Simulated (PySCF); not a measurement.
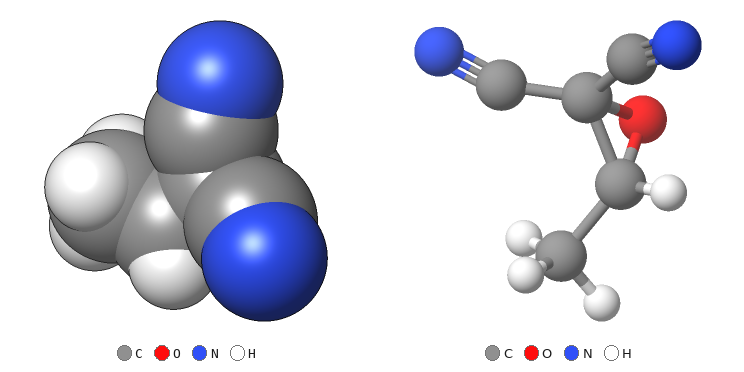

Both panels show the same species.

Geometry: a distorted geometry made from a computed GFN2-xTB structure, not a minimum.

Question: Count the atoms of each element.

Answer: C5H4N2O, 12 atoms: 5 carbon, 4 hydrogen, 2 nitrogen and 1 oxygen.

Question: Describe its rings.

Answer: Independent rings (smallest set): 1 of 3 members.

Run time: the PBE0/pcSseg-1 NMR shielding run behind this (12 atoms in its input) needed 21 s of wall time on one thread of Intel Xeon Platinum 8375C, with a peak memory of 0.73 GiB. The host was shared, so the time is rough.
